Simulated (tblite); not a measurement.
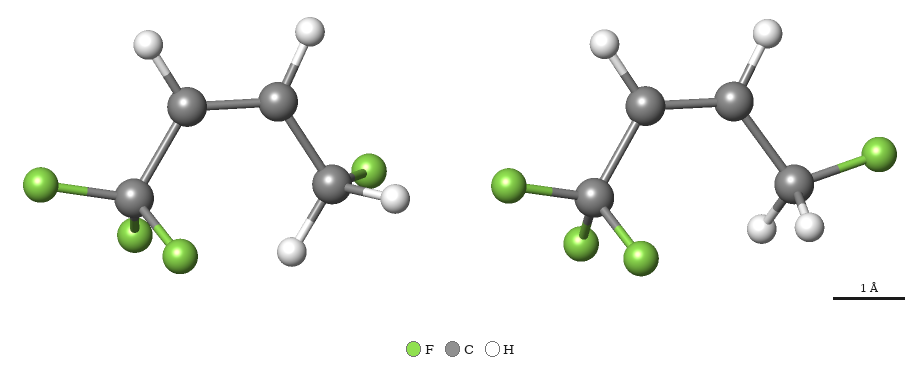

Two geometries of C4H4F4, drawn at one scale. One is the start of a relaxation, the other its converged end. The picture is a ball-and-stick view, seen at a tilt.

All numbers below come from GFN2-xTB geometry optimisation, gas phase in tblite. 

Which geometry has the lower energy?

The right one is the relaxed one. The atom that moves furthest after the best rigid fit is an F atom (1.01 Å). By element the largest moves are F 1.01 Å, H 0.89 Å, C 0.18 Å. Some distances before and after: C–F 1.378 → 1.336 Å, C–H 1.138 → 1.097 Å, C–C 1.454 → 1.492 Å, C–F 1.403 → 1.369 Å. Among the angles between lasting bonds that change: C–C–F 105.9° → 112.9°, C–C–H 121.7° → 114.8°, F–C–F 111.9° → 105.6°. Groups turn about C–C by about 55°. Over 60 geometry steps the energy falls by 10.9 kcal/mol. The run took 0.29 s on 1 thread of Arm Neoverse V1, with other jobs on the host.
